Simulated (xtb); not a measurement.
# Frequency calculation, with input and output: C₂H₄SZn

C₂H₄SZn, computed with GFN1-xTB (xtb 6.7.1).

The geometry was optimised with GFN1-xTB.

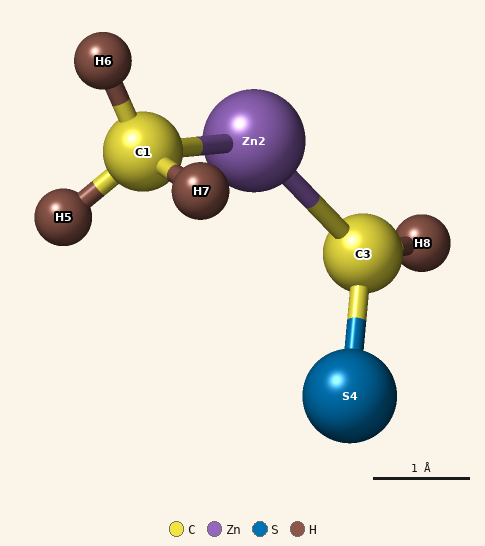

The structure as given in the input (ball-and-stick view, seen at a tilt; atoms are numbered from 1 in the order of the input). Sticks mark near contacts. Bond lengths as drawn: C–H 1.09 Å, C–S 1.62 Å and C–Zn 2.05 to 2.06 Å.

## Input file (mol.coord)
```
$coord
     -1.470528178400      2.580704482095      1.072910904518  c
      1.525594797672      0.462075831993     -0.165313241382  zn
      2.402786767462     -3.113456071150     -1.417955997613  c
     -0.288447795663     -4.582245701515     -1.344993671941  s
     -2.900578423211      2.661036739653     -0.409843801909  h
     -1.010379867054      4.511985684201      1.609366356776  h
     -2.313043673803      1.653963893317      2.710490872334  h
      4.054596372997     -4.174083755857     -2.054699215306  h
$end
```

## File .CHRG
```
0
```

## File .UHF
```
0
```

## File detailed.inp
```
$symmetry
   desy=0.3
$end
```

Launched with:
```bash
xtb mol.coord -I detailed.inp --hess --gfn 1 | tee out.txt
```

## What the program printed
```
* xtb version 6.7.1
   ID    Z sym.   atoms
    1    6 c      1, 3
    2   30 zn     2
    3   16 s      4
    4    1 h      5-8

           -------------------------------------------------
          |                Calculation Setup                |
           -------------------------------------------------

          program call               : xtb mol.coord -I detailed.inp --hess --gfn 1
          coordinate file            : mol.coord
          omp threads                :                     1

           -------------------------------------------------
          |                 G F N 1 - x T B                 |
           -------------------------------------------------

      * Hamiltonian:
        H0-scaling (s, p, d)           1.850000    2.250000    2.000000
        zeta-weighting                 0.000000
      * Dispersion:
        s8                             2.400000
        a1                             0.630000
        a2                             5.000000
        s9                             0.000000
      * Repulsion:
        kExp                           1.500000
        rExp                           1.000000
      * Coulomb:
        alpha                          2.000000
        third order                    atomic
        anisotropic                    false
      * Halogen bond correction:
        rad-scale                      1.300000
        damping                        0.440000

          ...................................................
          :                      SETUP                      :
          :.................................................:
          :  # basis functions                  30          :
          :  # atomic orbitals                  29          :
          :  # shells                           17          :
          :  # electrons                        20          :
          :  # halogen bonds                     0          :
          :  max. iterations                   250          :
          :  Hamiltonian                  GFN1-xTB          :
          :  restarted?                      false          :
          :  GBSA solvation                  false          :
          :  PC potential                    false          :
          :  electronic temp.          300.0000000     K    :
          :  accuracy                    1.0000000          :
          :  -> integral cutoff          0.2500000E+02      :
          :  -> integral neglect         0.1000000E-07      :
          :  -> SCF convergence          0.1000000E-05 Eh   :
          :  -> wf. convergence          0.2000000E-04 e    :
          :  Broyden damping             0.4000000          :
          :  net charge                          0          :
          :  unpaired electrons                  0          :
          ...................................................

 iter      E             dE          RMSdq      gap      omega  full diag
   1    -10.7709747 -0.107710E+02  0.779E+00    2.01       0.0  T
   2    -10.8458416 -0.748669E-01  0.428E+00    1.24       1.0  T
   3    -10.8479355 -0.209383E-02  0.264E+00    1.65       1.0  T
   4    -10.8646451 -0.167096E-01  0.422E-01    1.55       1.0  T
   5    -10.8652257 -0.580641E-03  0.318E-01    1.47       1.0  T
   6    -10.8659920 -0.766298E-03  0.406E-02    1.51       1.0  T
   7    -10.8659962 -0.419433E-05  0.472E-03    1.51       7.5  T
   8    -10.8659962 -0.158862E-07  0.146E-03    1.51      24.2  T
   9    -10.8659962 -0.332334E-08  0.650E-04    1.51      54.4  T
  10    -10.8659962 -0.140439E-08  0.178E-04    1.51     198.8  T
  11    -10.8659962 -0.232577E-09  0.210E-06    1.51   16839.6  T

   *** convergence criteria satisfied after 11 iterations ***

         #    Occupation            Energy/Eh            Energy/eV
      -------------------------------------------------------------
         1        2.0000           -0.8438123             -22.9613
       ...           ...                  ...                  ...
         4        2.0000           -0.5119738             -13.9315
         5        2.0000           -0.4982962             -13.5593
         6        2.0000           -0.4981473             -13.5553
         7        2.0000           -0.4741645             -12.9027
         8        2.0000           -0.4500059             -12.2453
         9        2.0000           -0.4202271             -11.4350
        10        2.0000           -0.3583580              -9.7514 (HOMO)
        11                         -0.3029423              -8.2435 (LUMO)
        12                         -0.2450296              -6.6676
        13                         -0.1524647              -4.1488
        14                         -0.1249715              -3.4006
        15                         -0.1214597              -3.3051
       ...                                ...                  ...
        29                          0.5904257              16.0663
      -------------------------------------------------------------
                  HL-Gap            0.0554157 Eh            1.5079 eV
             Fermi-level           -0.3306501 Eh           -8.9974 eV

 SCC (total)                   0 d,  0 h,  0 min,  0.007 sec
 SCC setup                      ...        0 min,  0.000 sec (  1.409%)
 Dispersion                     ...        0 min,  0.000 sec (  0.500%)
 classical contributions        ...        0 min,  0.000 sec (  0.210%)
 integral evaluation            ...        0 min,  0.002 sec ( 24.521%)
 iterations                     ...        0 min,  0.002 sec ( 32.736%)
 molecular gradient             ...        0 min,  0.003 sec ( 38.709%)
 printout                       ...        0 min,  0.000 sec (  1.810%)

         :::::::::::::::::::::::::::::::::::::::::::::::::::::
         ::                     SUMMARY                     ::
         :::::::::::::::::::::::::::::::::::::::::::::::::::::
         :: total energy             -10.767854222265 Eh    ::
         :: gradient norm              0.000041309929 Eh/a0 ::
         :: HOMO-LUMO gap              1.507936696738 eV    ::
         ::.................................................::
         :: SCC energy               -10.865996210998 Eh    ::
         :: -> electrostatic           0.006100514127 Eh    ::
         :: repulsion energy           0.100625714869 Eh    ::
         :: dispersion energy         -0.002483726136 Eh    ::
         :: halogen bond corr.         0.000000000000 Eh    ::
         :: add. restraining           0.000000000000 Eh    ::
         :: total charge              -0.000000000000 e     ::
         :::::::::::::::::::::::::::::::::::::::::::::::::::::

           -------------------------------------------------
          |                Numerical Hessian                |
           -------------------------------------------------
step length          :   0.00500
SCC accuracy         :   0.30000
Hessian scale factor :   1.00000
frozen atoms in %    :   0.00000    0
RMS gradient         :   0.00004
estimated CPU  time      0.00 min

writing file <hessian>.

 projected vibrational frequencies (cm⁻¹)
eigval :       -0.00    -0.00    -0.00    -0.00     0.00     0.00
eigval :       36.20    57.27    80.30   121.35   378.43   434.09
eigval :      498.54   552.55   568.16  1082.55  1127.97  1201.66
eigval :     1454.08  1463.95  2986.91  3002.34  3039.43  3064.95
           -------------------------------------------------
          |                Property Printout                |
           -------------------------------------------------

    * Orbital Energies and Occupations

         #    Occupation            Energy/Eh            Energy/eV
      -------------------------------------------------------------
         1        2.0000           -0.8438123             -22.9613
         2        2.0000           -0.6020301             -16.3821
         3        2.0000           -0.5901812             -16.0596
         4        2.0000           -0.5119738             -13.9315
         5        2.0000           -0.4982963             -13.5593
         6        2.0000           -0.4981473             -13.5553
         7        2.0000           -0.4741645             -12.9027
         8        2.0000           -0.4500059             -12.2453
         9        2.0000           -0.4202271             -11.4350
        10        2.0000           -0.3583579              -9.7514 (HOMO)
        11                         -0.3029423              -8.2435 (LUMO)
        12                         -0.2450296              -6.6676
        13                         -0.1524647              -4.1488
        14                         -0.1249714              -3.4006
        15                         -0.1214597              -3.3051
        16                         -0.0793962              -2.1605
        17                         -0.0629934              -1.7141
        18                         -0.0203268              -0.5531
        19                         -0.0155955              -0.4244
        20                         -0.0078427              -0.2134
        21                          0.0042142               0.1147
       ...                                ...                  ...
        29                          0.5904256              16.0663
      -------------------------------------------------------------
                  HL-Gap            0.0554157 Eh            1.5079 eV
             Fermi-level           -0.3306501 Eh           -8.9974 eV

  Mulliken/CM5 charges         n(s)   n(p)   n(d)
     1c    -0.23793 -0.41608   1.018  3.219  0.000
     2zn    0.26743  0.34618   1.200  0.532  0.000
     3c    -0.03371 -0.09745   1.181  2.853  0.000
     4s    -0.13468 -0.16929   1.921  4.200  0.013
     5h     0.04122  0.08935   0.959  0.000  0.000
     6h     0.03386  0.08216   0.966  0.000  0.000
     7h     0.04133  0.08947   0.959  0.000  0.000
     8h     0.02247  0.07568   0.978  0.000  0.000

Wiberg/Mayer (AO) data.
largest (>0.10) Wiberg bond orders for each atom

 ---------------------------------------------------------------------------
     #   Z sym  total        # sym  WBO       # sym  WBO       # sym  WBO
 ---------------------------------------------------------------------------
     1   6 c    3.946 --     6 h    0.972     5 h    0.957     7 h    0.957
                             2 zn   0.804     3 c    0.211
     2  30 zn   1.898 --     1 c    0.804     3 c    0.679     4 s    0.290
     3   6 c    3.794 --     4 s    1.927     8 h    0.970     2 zn   0.679
                             1 c    0.211
     4  16 s    2.270 --     3 c    1.927     2 zn   0.290
     5   1 h    1.003 --     1 c    0.957
     6   1 h    1.003 --     1 c    0.972
     7   1 h    1.003 --     1 c    0.957
     8   1 h    1.033 --     3 c    0.970
 ---------------------------------------------------------------------------

Topologies differ in total number of bonds
Writing topology from bond orders to xtbtopo.mol

 dipole moment from electron density (au)
     X       Y       Z
   0.6280   0.4393   0.0104  total (Debye):    1.948

           -------------------------------------------------
          |               Frequency Printout                |
           -------------------------------------------------
 projected vibrational frequencies (cm⁻¹)
eigval :       -0.00    -0.00    -0.00    -0.00     0.00     0.00
eigval :       36.20    57.27    80.30   121.35   378.43   434.09
eigval :      498.54   552.55   568.16  1082.55  1127.97  1201.66
eigval :     1454.08  1463.95  2986.91  3002.34  3039.43  3064.95
 reduced masses (amu)
   1: 11.81   2: 43.44   3: 32.11   4: 41.22   5: 47.18   6: 37.11   7:  1.89   8: 23.11
   9: 17.75  10: 39.44  11: 13.53  12: 23.32  13:  3.33  14:  4.14  15:  3.36  16:  8.90
  17: 11.43  18:  2.95  19:  1.67  20:  1.68  21:  1.86  22:  1.32  23:  1.99  24:  1.95
 IR intensities (km·mol⁻¹)
   1:  0.76   2:  0.01   3:  0.30   4:  1.13   5:  0.05   6:  0.31   7:  0.11   8:  1.04
   9:  0.39  10:  2.88  11: 17.13  12:132.97  13:  7.98  14:155.23  15: 66.88  16:  5.24
Molecule has the following symmetry elements: (sigma)
It seems to be the Cs point group
  17: 97.29  18:  0.52  19:  7.88  20:  4.64  21: 87.18  22: 14.46  23: 22.54  24: 22.86
 Raman intensities (Ä⁴*amu⁻¹)
   1:  0.00   2:  0.00   3:  0.00   4:  0.00   5:  0.00   6:  0.00   7:  0.00   8:  0.00
   9:  0.00  10:  0.00  11:  0.00  12:  0.00  13:  0.00  14:  0.00  15:  0.00  16:  0.00
  17:  0.00  18:  0.00  19:  0.00  20:  0.00  21:  0.00  22:  0.00  23:  0.00  24:  0.00
 output can be read by thermo (or use thermo option).
 writing <g98.out> molden fake output.
 recommended (thermochemical) frequency scaling factor: 1.0
           -------------------------------------------------
          |             Thermodynamic Functions             |
           -------------------------------------------------

cs  symmetry found (for desy threshold:  0.30E+00) used in thermo

          ...................................................
          :                      SETUP                      :
          :.................................................:
          :  # frequencies                          18      :
          :  # imaginary freq.                       0      :
          :  linear?                             false      :
          :  only rotor calc.                    false      :
          :  symmetry                               cs      :
          :  rotational number                       1      :
          :  scaling factor                  1.0000000      :
          :  rotor cutoff                   50.0000000 cm⁻¹ :
          :  imag. cutoff                  -20.0000000 cm⁻¹ :
          :.................................................:

    mode    ω/cm⁻¹     T·S(HO)/kcal·mol⁻¹    T·S(FR)/kcal·mol⁻¹   T·S(vib)
   ------------------------------------------------------------------------
       1     36.20    -1.62693 ( 21.56%)    -1.15154 ( 78.44%)    -1.25403
       2     57.27    -1.35631 ( 63.25%)    -1.01591 ( 36.75%)    -1.23122
       3     80.30    -1.15784 ( 86.93%)    -0.91589 ( 13.07%)    -1.12623
       4    121.35    -0.91791 ( 97.20%)    -0.79368 (  2.80%)    -0.91443
   ------------------------------------------------------------------------

   temp. (K)  partition function   enthalpy   heat capacity  entropy
                                   cal/mol     cal/K/mol   cal/K/mol   J/K/mol
 298.15  VIB   316.                 2779.278     13.891     18.972
         ROT  0.166E+06              888.752      2.981     26.862
         INT  0.523E+08             3668.030     16.872     45.834
         TR   0.136E+28             1481.254      4.968     40.377
         TOT                        5149.2840    21.8401    86.2103   360.7040

       T/K    H(0)-H(T)+PV         H(T)/Eh          T*S/Eh         G(T)/Eh
   ------------------------------------------------------------------------
    298.15    0.820591E-02    0.563908E-01    0.409613E-01    0.154295E-01
   ------------------------------------------------------------------------

         :::::::::::::::::::::::::::::::::::::::::::::::::::::
         ::                  THERMODYNAMIC                  ::
         :::::::::::::::::::::::::::::::::::::::::::::::::::::
         :: total free energy         -10.752424678416 Eh   ::
         ::.................................................::
         :: total energy              -10.767854222265 Eh   ::
         :: zero point energy           0.048184942205 Eh   ::
         :: G(RRHO) w/o ZPVE           -0.032755398357 Eh   ::
         :: G(RRHO) contrib.            0.015429543848 Eh   ::
         :::::::::::::::::::::::::::::::::::::::::::::::::::::

           -------------------------------------------------
          | TOTAL ENERGY              -10.767854222265 Eh   |
          | TOTAL ENTHALPY            -10.711463373708 Eh   |
          | TOTAL FREE ENERGY         -10.752424678416 Eh   |
          | GRADIENT NORM               0.000041319215 Eh/α |
          | HOMO-LUMO GAP               1.507936796327 eV   |
           -------------------------------------------------

------------------------------------------------------------------------
------------------------------------------------------------------------
 total:
 *  cpu-time:     0 d,  0 h,  0 min,  0.298 sec
 * ratio c/w:     0.995 speedup
 SCF:
 *  cpu-time:     0 d,  0 h,  0 min,  0.007 sec
 * ratio c/w:     0.959 speedup
 analytical hessian:
 *  cpu-time:     0 d,  0 h,  0 min,  0.284 sec
 * ratio c/w:     0.996 speedup
```

## File vibspectrum
```
$vibrational spectrum
#  mode     symmetry     wave number   IR intensity    selection rules
#                         cm**(-1)      (km*mol⁻¹)        IR
     1                      -0.00         0.00000          -
     2                      -0.00         0.00000          -
     3                      -0.00         0.00000          -
     4                      -0.00         0.00000          -
     5                       0.00         0.00000          -
     6                       0.00         0.00000          -
     7        a             36.20         0.10839         YES
     8        a             57.27         1.04265         YES
     9        a             80.30         0.38777         YES
    10        a            121.35         2.88041         YES
    11        a            378.43        17.13073         YES
    12        a            434.09       132.97348         YES
    13        a            498.54         7.97559         YES
    14        a            552.55       155.22565         YES
    15        a            568.16        66.87938         YES
    16        a           1082.55         5.24433         YES
    17        a           1127.97        97.28513         YES
    18        a           1201.66         0.52259         YES
    19        a           1454.08         7.88067         YES
    20        a           1463.95         4.64459         YES
    21        a           2986.91        87.17561         YES
    22        a           3002.34        14.46111         YES
    23        a           3039.43        22.54323         YES
    24        a           3064.95        22.85581         YES
$end
```

## Standard error
```
normal termination of xtb
```

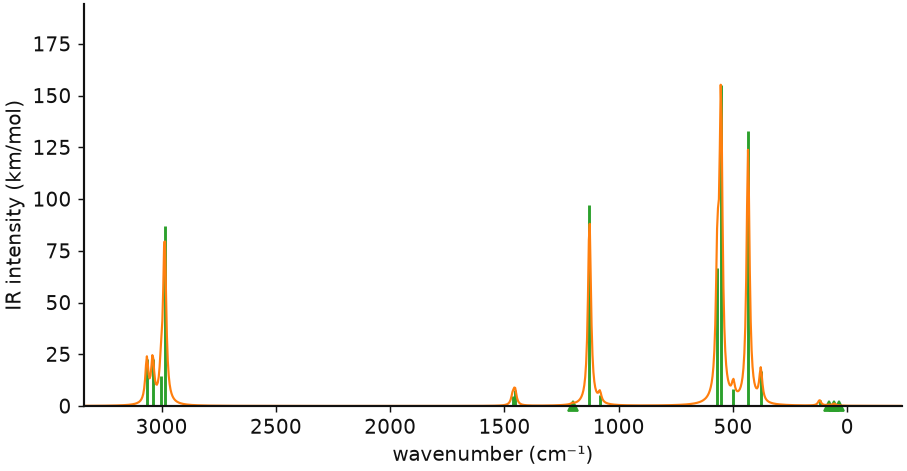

Harmonic infrared spectrum, unscaled: sticks (degenerate modes added up, dark ones marked on the axis) with a Lorentzian envelope of 16 cm⁻¹ full width, scaled to the tallest stick. 18 modes from 36 to 3065 cm⁻¹, none imaginary. The strongest line is at 553 cm⁻¹ (155 km/mol).

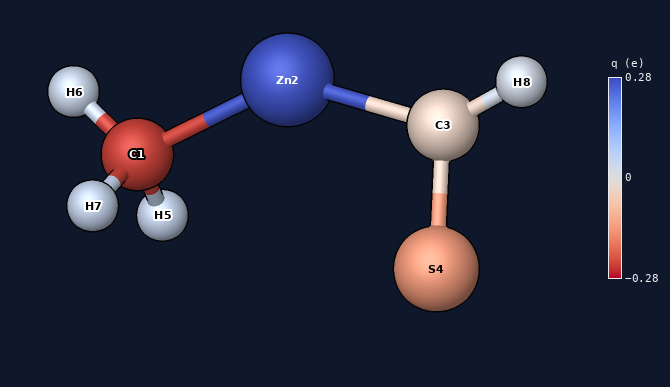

Mulliken charges, as the colour of each atom (ball-and-stick view, seen at a tilt; atoms are numbered from 1 in the order of the input). By element: C −0.24 to −0.03, Zn +0.27, S −0.13 and H +0.02 to +0.04 e.

## Key numbers

| quantity | value |
| --- | --- |
| outcome | converged |
| electrons treated | 20 |
| total energy | −10.767854 hartree |
| dispersion energy | −0.002484 hartree |
| basis functions | 30 |
| HOMO | −9.75 eV |
| LUMO | −8.24 eV |
| zero-point energy | 0.048185 hartree |
| dipole moment | 1.95 D |
| wavenumbers, lowest and highest | 36 and 3065 cm⁻¹ |
| hardware | 1 thread of Intel Xeon @ 2.70GHz, 189 GiB of memory available, shared host |
| peak memory | 0.071 GiB |
